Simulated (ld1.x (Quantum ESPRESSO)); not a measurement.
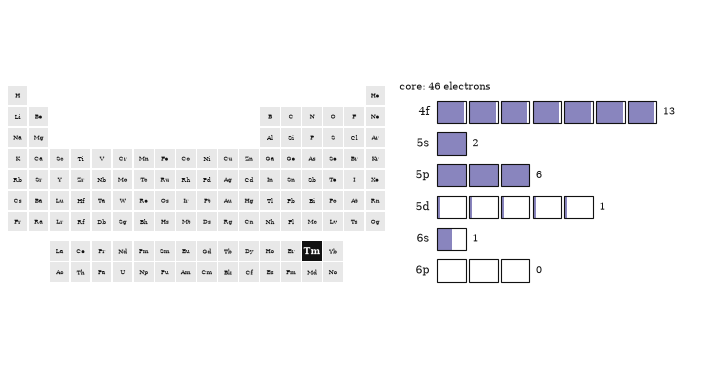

Figure 1. Left, the place of thulium in the periodic table; right, the valence shells of the reference configuration: a box for each of the 2l + 1 orbitals, shaded by the share of the shell that is filled, with the electron count at the right.

Pseudopotential generation for Tm (part 1 of 3)

Thulium (Tm, Z = 69), core [Kr] 4d10, reference valence 4f13 5s2 5p6 5d1 6s1 6p0, valence charge 23. Computed at this level: PAW potential, PBE, fully relativistic, made with ld1.x (Quantum ESPRESSO) 7.5.

### Input file
```
 &input
   title='Tm', zed=69., rel=2, dft='PBE', iswitch=3,
   config='[Xe] 4f13 5d1 6s1 6p0', rel_dist='average',
   nld=7, rlderiv=4.40, eminld=-6.0, emaxld=5.0, deld=0.02
 /
 &inputp
   pseudotype=3, lpaw=.true., tm=.true., lloc=-2, rcloc=1.45,
   nlcc=.true., new_core_ps=.true.,
   which_augfun='PSQ', rmatch_augfun=0.85,
   file_pseudopw='Tm.UPF', file_wfcaegen='ae.wfc', file_wfcncgen='nc.wfc', file_beta='beta', file_chi='chi', file_wfcusgen='us.wfc'
 /
8
5S  1  0   2.00   0.00  1.60  1.85  0.0
6S  2  0   1.00   0.00  1.60  1.85  0.0
5P  2  1   6.00   0.00  2.30  2.50  0.0
6P  3  1   0.00   0.00  2.30  2.50  0.0
5D  3  2   1.00   0.00  3.40  4.05  0.0
5D  3  2   0.00   0.50  3.40  4.05  0.0
4F  4  3  13.00   0.00  1.00  1.20  0.0
4F  4  3   0.00   0.60  1.00  1.20  0.0
 &test
   configts(1)='4f13 5s2 5p6 5d1 6s1 6p0'
 /
```

### Input of the test run
```
 &input
   title='Tm', zed=69., rel=2, dft='PBE', iswitch=2,
   config='[Xe] 4f13 5d1 6s1 6p0', rel_dist='average'
 /
 &test
   file_pseudo='Tm.UPF', nconf=8,
   configts(1)='4f13 5s2 5p6 5d1 6s1 6p0',
   configts(2)='4f13 5s2 5p6 5d0 6s2 6p0',
   configts(3)='4f13 5s2 5p6 5d0 6s1 6p0',
   configts(4)='4f13 5s2 5p6 5d0 6s0 6p0',
   configts(5)='4f13 5s2 5p6 5d0 6s0 6p1',
   configts(6)='4f13 5s2 5p6 5d0.5 6s1.5 6p0',
   configts(7)='4f11 5s2 5p6 5d0 6s0 6p0',
   configts(8)='4f12 5s2 5p6 5d0 6s0 6p0'
 /
```

Hardware: 1 CPU thread, shared host.

Launched with:
```bash
ld1.x < Tm.in > Tm.out
```

### The program's output
```
     Program LD1 v.7.5
 state nlj           4           3   2.5000000000000000       not converged
 state nlj           4           3   3.5000000000000000       not converged
 state nlj           4           3   2.5000000000000000       not converged
 state nlj           4           3   3.5000000000000000       not converged
 state nlj           5           2   1.5000000000000000       not converged
 state nlj           5           2   2.5000000000000000       not converged
 classical turning point too close to mesh           6           1          -2
 classical turning point too close to mesh           4           3           3
 classical turning point too close to mesh           4           3          -4
 state nlj           4           3   3.5000000000000000       not converged
 classical turning point too close to mesh           4           3           3
     --------------------------- All-electron run ----------------------------

     Tm
     dirac relativistic calculation

     atomic number is 69.00
     dft =PBE   lsd =0 sic =0 latt =0  beta=0.20 tr2=1.0E-14
     Exchange-correlation= PBE
                           (   1   4   3   4   0   0   0)
     mesh =1269 r(mesh) = 101.07810 a.u. xmin = -7.00 dx = 0.01250
     1 Ry =  13.60569312 eV, c = 137.03599908

     n l j   nl                  e(Ry)          e(Ha)          e(eV)
     Spin orbit split results
     1 0 0.5 1S 1( 2.00)     -4352.5236     -2176.2618    -59219.1005
     2 0 0.5 2S 1( 2.00)      -733.8742      -366.9371     -9984.8667
     2 1 0.5 2P 1( 2.00)      -699.4236      -349.7118     -9516.1426
     2 1 1.5 2P 1( 4.00)      -627.3754      -313.6877     -8535.8775
     3 0 0.5 3S 1( 2.00)      -164.9124       -82.4562     -2243.7476
     3 1 0.5 3P 1( 2.00)      -149.7692       -74.8846     -2037.7136
     3 1 1.5 3P 1( 4.00)      -134.5553       -67.2776     -1830.7179
     4 0 0.5 4S 1( 2.00)       -32.4679       -16.2340      -441.7483
     4 1 0.5 4P 1( 2.00)       -26.3803       -13.1901      -358.9221
     4 1 1.5 4P 1( 4.00)       -22.9464       -11.4732      -312.2014
     3 2 1.5 3D 1( 4.00)      -108.7525       -54.3763     -1479.6536
     3 2 2.5 3D 1( 6.00)      -105.4281       -52.7140     -1434.4217
     5 0 0.5 5S 1( 2.00)        -3.8851        -1.9426       -52.8598
     5 1 0.5 5P 1( 2.00)        -2.2492        -1.1246       -30.6019
     5 1 1.5 5P 1( 4.00)        -1.8320        -0.9160       -24.9260
     4 2 1.5 4D 1( 4.00)       -12.9396        -6.4698      -176.0529
     4 2 2.5 4D 1( 6.00)       -12.3149        -6.1575      -167.5532
     4 3 2.5 4F 1( 5.57)        -0.2515        -0.1257        -3.4214
     4 3 3.5 4F 1( 7.43)        -0.1636        -0.0818        -2.2263
     5 2 1.5 5D 1( 0.40)        -0.0632        -0.0316        -0.8598
     5 2 2.5 5D 1( 0.60)        -0.0515        -0.0258        -0.7011
     6 0 0.5 6S 1( 1.00)        -0.2847        -0.1424        -3.8739
     6 1 0.5 6P 1( 0.00)        -0.1021        -0.0511        -1.3894
     6 1 1.5 6P 1( 0.00)        -0.0862        -0.0431        -1.1733
     Averaged results
     1 0     1S 1( 2.00)     -4352.5236     -2176.2618    -59219.1005
     2 0     2S 1( 2.00)      -733.8742      -366.9371     -9984.8667
     2 1     2P 1( 6.00)      -651.3915      -325.6957     -8862.6325
     3 0     3S 1( 2.00)      -164.9124       -82.4562     -2243.7476
     3 1     3P 1( 6.00)      -139.6266       -69.8133     -1899.7165
     4 0     4S 1( 2.00)       -32.4679       -16.2340      -441.7483
     4 1     4P 1( 6.00)       -24.0910       -12.0455      -327.7750
     3 2     3D 1(10.00)      -106.7578       -53.3789     -1452.5145
     5 0     5S 1( 2.00)        -3.8851        -1.9426       -52.8598
     5 1     5P 1( 6.00)        -1.9711        -0.9855       -26.8180
     4 2     4D 1(10.00)       -12.5648        -6.2824      -170.9531
     4 3     4F 1(13.00)        -0.2013        -0.1006        -2.7385
     5 2     5D 1( 1.00)        -0.0562        -0.0281        -0.7646
     6 0     6S 1( 1.00)        -0.2847        -0.1424        -3.8739
     6 1     6P 1( 0.00)        -0.0915        -0.0458        -1.2453

     final scf error:  3.1E-15 reached in  42 iterations

     Etot =  -27164.109242 Ry,  -13582.054621 Ha, -369586.534312 eV

     Ekin =   30085.296308 Ry,   15042.648154 Ha,  409331.309079 eV
     Encl =  -67342.279017 Ry,  -33671.139508 Ha, -916238.382506 eV
     Eh   =   10666.701945 Ry,    5333.350972 Ha,  145127.873296 eV
     Exc  =    -573.828478 Ry,    -286.914239 Ha,   -7807.334180 eV

     normalization and overlap integrals

     s(1S/1S) =  1.000000  <r> =   0.0200  <r2> =    0.0005  r(max) =   0.0126
     s(2S/2S) =  1.000000  <r> =   0.0843  <r2> =    0.0085  r(max) =   0.0718
     s(2P/2P) =  1.000000  <r> =   0.0701  <r2> =    0.0061  r(max) =   0.0545
     s(2P/2P) =  1.000000  <r> =   0.0775  <r2> =    0.0073  r(max) =   0.0603
     s(3S/3S) =  1.000000  <r> =   0.2205  <r2> =    0.0557  r(max) =   0.2026
     s(3P/3P) =  1.000000  <r> =   0.2103  <r2> =    0.0515  r(max) =   0.1903
     s(3P/3P) =  1.000000  <r> =   0.2241  <r2> =    0.0583  r(max) =   0.2051
     s(4S/4S) =  1.000000  <r> =   0.4977  <r2> =    0.2799  r(max) =   0.4623
     s(4P/4P) =  1.000000  <r> =   0.5061  <r2> =    0.2919  r(max) =   0.4681
     s(4P/4P) =  1.000000  <r> =   0.5380  <r2> =    0.3296  r(max) =   0.4921
     s(3D/3D) =  1.000000  <r> =   0.1973  <r2> =    0.0458  r(max) =   0.1618
     s(3D/3D) =  1.000000  <r> =   0.2016  <r2> =    0.0476  r(max) =   0.1638
     s(5S/5S) =  1.000000  <r> =   1.2323  <r2> =    1.7135  r(max) =   1.0952
     s(5P/5P) =  1.000000  <r> =   1.3966  <r2> =    2.2278  r(max) =   1.1953
     s(5P/5P) =  1.000000  <r> =   1.5150  <r2> =    2.6274  r(max) =   1.2884
     s(4D/4D) =  1.000000  <r> =   0.5650  <r2> =    0.3710  r(max) =   0.4983
     s(4D/4D) =  1.000000  <r> =   0.5764  <r2> =    0.3860  r(max) =   0.5045
     s(4F/4F) =  1.000000  <r> =   0.8004  <r2> =    0.9014  r(max) =   0.4921
     s(4F/4F) =  1.000000  <r> =   0.8271  <r2> =    0.9874  r(max) =   0.4983
     s(5D/5D) =  1.000000  <r> =   3.9523  <r2> =   21.2608  r(max) =   2.0978
     s(5D/5D) =  1.000000  <r> =   4.3240  <r2> =   25.5743  r(max) =   2.2331
     s(6S/6S) =  1.000000  <r> =   4.0334  <r2> =   18.6573  r(max) =   3.3314
     s(6P/6P) =  1.000000  <r> =   5.7711  <r2> =   38.9224  r(max) =   4.6108
     s(6P/6P) =  1.000000  <r> =   6.2724  <r2> =   45.9372  r(max) =   4.9699

     ------------------------ End of All-electron run ------------------------

     --------------------- Generating PAW atomic setup --------------------

      Generating local potential from pseudized AE potential:
      Matching radius rcloc =   1.4500
      Enforcing V''(0)=0 (lloc=-2)

      Local pseudo, rcloc= 1.442 Estimated cut-off energy=    15.32 Ry

      Computing core charge for nlcc:

       r > 0.64 : true rho core
      Core charge pseudized with two Bessel functions
      Integrated core pseudo-charge :  26.94

     Fully relativistic calculation: |psi|^2

     Wfc 5S LC norm =  0.99968891 SC norm =  0.00031109 missing  0.00000000
     Speed at rcutus      0.619 a.u.,  v/c =  0.004518,  (v/c)^2 = -0.00002041

     Wfc 6S LC norm =  0.99997319 SC norm =  0.00002596 missing  0.00000086
     Speed at rcutus      0.314 a.u.,  v/c =  0.002292,  (v/c)^2 =  0.00000526

     Wfc 5P LC norm =  0.99975917 SC norm =  0.00024083 missing  0.00000000
     Speed at rcutus      0.308 a.u.,  v/c =  0.002251,  (v/c)^2 = -0.00000507

     Wfc 5P LC norm =  0.99979466 SC norm =  0.00020534 missing  0.00000000
     Speed at rcutus      0.299 a.u.,  v/c =  0.002183,  (v/c)^2 = -0.00000477

     Wfc 6P LC norm =  0.99998792 SC norm =  0.00001201 missing  0.00000007
     Speed at rcutus      0.234 a.u.,  v/c =  0.001708,  (v/c)^2 =  0.00000292

     Wfc 6P LC norm =  0.99998968 SC norm =  0.00000876 missing  0.00000156
     Speed at rcutus      0.171 a.u.,  v/c =  0.001248,  (v/c)^2 =  0.00000156

     Wfc 5D LC norm =  0.99996137 SC norm =  0.00003859 missing  0.00000004
     Speed at rcutus      0.244 a.u.,  v/c =  0.001779,  (v/c)^2 =  0.00000316

     Wfc 5D LC norm =  0.99996724 SC norm =  0.00003114 missing  0.00000162
     Speed at rcutus      0.248 a.u.,  v/c =  0.001812,  (v/c)^2 =  0.00000328

     Wfc 4F LC norm =  0.99932779 SC norm =  0.00067221 missing  0.00000000
     Speed at rcutus      1.475 a.u.,  v/c =  0.010762,  (v/c)^2 =  0.00011581

     Wfc 4F LC norm =  0.99934854 SC norm =  0.00065144 missing  0.00000002
     Speed at rcutus      1.508 a.u.,  v/c =  0.011001,  (v/c)^2 =  0.00012103
      Wfc-us  5S rcutus= 1.851  Estimated cut-off energy=    15.74 Ry
      Wfc-us  6S rcutus= 1.851  Estimated cut-off energy=    30.99 Ry
      Wfc-us  5P rcutus= 2.499  Estimated cut-off energy=    13.90 Ry
      Wfc-us  5P rcutus= 2.499  Estimated cut-off energy=    13.68 Ry
      Wfc-us  6P rcutus= 2.499  Estimated cut-off energy=    26.06 Ry
      Wfc-us  6P rcutus= 2.499  Estimated cut-off energy=    25.45 Ry
      Wfc-us  5D rcutus= 4.018  Estimated cut-off energy=     7.04 Ry
      Wfc-us  5D rcutus= 4.018  Estimated cut-off energy=     7.00 Ry
      Wfc-us  5D rcutus= 4.018  Estimated cut-off energy=    13.14 Ry
      Wfc-us  5D rcutus= 4.018  Estimated cut-off energy=    12.99 Ry
      Wfc-us  4F rcutus= 1.210  Estimated cut-off energy=   108.39 Ry
      Wfc-us  4F rcutus= 1.210  Estimated cut-off energy=   108.23 Ry
      Wfc-us  4F rcutus= 1.210  Estimated cut-off energy=   123.51 Ry
      Wfc-us  4F rcutus= 1.210  Estimated cut-off energy=   120.03 Ry

     Required augmentation: PSQ   radius:    0.850000

     Q pseudized with Bessel functions
     Expected ecutrho=     790.9923 due to l1=  1   l2=  2

     Estimated PAW energy = -949.885249 Ryd

     The PAW screened D coefficients
     7.00453     2.39939     0.00000     0.00000     0.00000     0.00000
     0.00000     0.00000     0.00000     0.00000     0.00000     0.00000
     0.00000     0.00000
     2.39939     0.77421     0.00000     0.00000     0.00000     0.00000
     0.00000     0.00000     0.00000     0.00000     0.00000     0.00000
     0.00000     0.00000
     0.00000     0.00000    -0.62107     0.00000     0.72596     0.00000
     0.00000     0.00000     0.00000     0.00000     0.00000     0.00000
     0.00000     0.00000
     0.00000     0.00000     0.00000     0.06900     0.00000     0.58669
     0.00000     0.00000     0.00000     0.00000     0.00000     0.00000
     0.00000     0.00000
     0.00000     0.00000     0.72596     0.00000     0.36572     0.00000
     0.00000     0.00000     0.00000     0.00000     0.00000     0.00000
     0.00000     0.00000
     0.00000     0.00000     0.00000     0.58669     0.00000     0.23782
     0.00000     0.00000     0.00000     0.00000     0.00000     0.00000
     0.00000     0.00000
     0.00000     0.00000     0.00000     0.00000     0.00000     0.00000
    -0.06970     0.00000     0.07290     0.00000     0.00000     0.00000
     0.00000     0.00000
     0.00000     0.00000     0.00000     0.00000     0.00000     0.00000
     0.00000    -0.05444     0.00000     0.06249     0.00000     0.00000
     0.00000     0.00000
     0.00000     0.00000     0.00000     0.00000     0.00000     0.00000
     0.07290     0.00000    -0.13117     0.00000     0.00000     0.00000
     0.00000     0.00000
     0.00000     0.00000     0.00000     0.00000     0.00000     0.00000
     0.00000     0.06249     0.00000    -0.07880     0.00000     0.00000
     0.00000     0.00000
     0.00000     0.00000     0.00000     0.00000     0.00000     0.00000
     0.00000     0.00000     0.00000     0.00000    -4.28413     0.00000
    -2.18769     0.00000
     0.00000     0.00000     0.00000     0.00000     0.00000     0.00000
     0.00000     0.00000     0.00000     0.00000     0.00000    -4.21520
     0.00000    -2.17791
     0.00000     0.00000     0.00000     0.00000     0.00000     0.00000
     0.00000     0.00000     0.00000     0.00000    -2.18769     0.00000
    -1.10901     0.00000
     0.00000     0.00000     0.00000     0.00000     0.00000     0.00000
     0.00000     0.00000     0.00000     0.00000     0.00000    -2.17791
     0.00000    -1.11641
```

(Continued in part 2.) Outcome of the run: generated.

Time and hardware: the calculation behind this took 7.9 s on one thread (processor not recorded).
